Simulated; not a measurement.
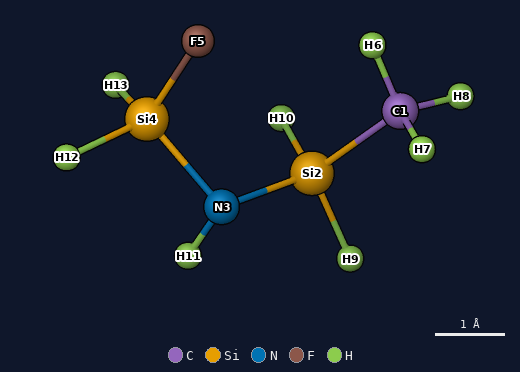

This is the input geometry for a relaxation of CH8FNSi2 (coarse preliminary run). Style: ball-and-stick. Shown from a free direction.

The start comes from a force field.

These are results of RKS PBE-D4/def2-SVP, not measurements.

Input file:
```yaml
crystal:
  periodic: [false, false, false]
  atoms:
    - {symbol: C, position_ang: [-1.696200, 0.943400, 0.296700]}
    - {symbol: Si, position_ang: [0.018300, 0.503600, 0.882500]}
    - {symbol: N, position_ang: [0.559100, -0.994400, 0.472400]}
    - {symbol: Si, position_ang: [1.102400, -1.037500, -1.146300]}
    - {symbol: F, position_ang: [-0.127900, -0.651100, -2.098600]}
    - {symbol: H, position_ang: [-1.708200, 1.001800, -0.803300]}
    - {symbol: H, position_ang: [-2.440800, 0.193200, 0.597000]}
    - {symbol: H, position_ang: [-2.031600, 1.897700, 0.671400]}
    - {symbol: H, position_ang: [0.046600, 0.481300, 2.342300]}
    - {symbol: H, position_ang: [1.051600, 1.552700, 0.434200]}
    - {symbol: H, position_ang: [1.321800, -1.279100, 1.046900]}
    - {symbol: H, position_ang: [1.569700, -2.466100, -1.418200]}
    - {symbol: H, position_ang: [2.220600, -0.106800, -1.311800]}
basis:
  gaussian: {orbitals: def2-SVP}
hamiltonian: {xc: pbe, dispersion: d4}
relax: {f_tol: 0.03, max_steps: 200}
```

**Where does the relaxation end?**

The atom that moves furthest after the best rigid fit is H11 (1.25 Å). By element the largest moves are H 1.25 Å, F 0.85 Å, Si 0.33 Å, C 0.26 Å, N 0.25 Å. Near-neighbour distances that change, for instance: Si2–Si4 2.769 → 3.140 Å, Si2–N3 1.645 → 1.767 Å, Si2–H9 1.460 → 1.507 Å, Si4–F5 1.603 → 1.646 Å. Among the angles between lasting bonds that change: Si2–N3–Si4 111.3° → 127.7°, Si4–N3–H11 107.2° → 115.4°, N3–Si2–H9 103.2° → 108.7°. After 16 geometry steps the energy has fallen by 19.3 kcal/mol. Largest force component: 3.8 eV/Å at the start, 0.016 eV/Å at the end. The run took about 90 core-seconds on a shared host.

Final geometry:

```xyz
13

C    -1.7724    1.0509    0.5164
Si    0.0273    0.6640    0.9241
N     0.5743   -0.8766    0.2522
Si    1.3950   -1.1444   -1.2487
F     0.3611   -1.2049   -2.5277
H    -1.9226    1.0804   -0.5820
H    -2.4525    0.2807    0.9353
H    -2.0706    2.0335    0.9371
H     0.2093    0.6310    2.4202
H     0.9320    1.7090    0.3301
H     0.2045   -1.7184    0.7069
H     2.0835   -2.4756   -1.1989
H     2.3165    0.0090   -1.4998
```

After the run, drawn alike:

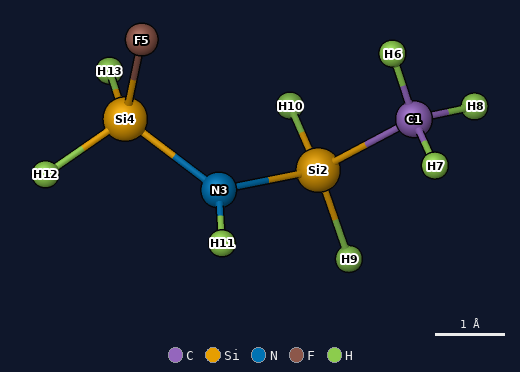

Hardware: 4 threads of Arm Neoverse V1. The machine was shared, and the program was a development build.
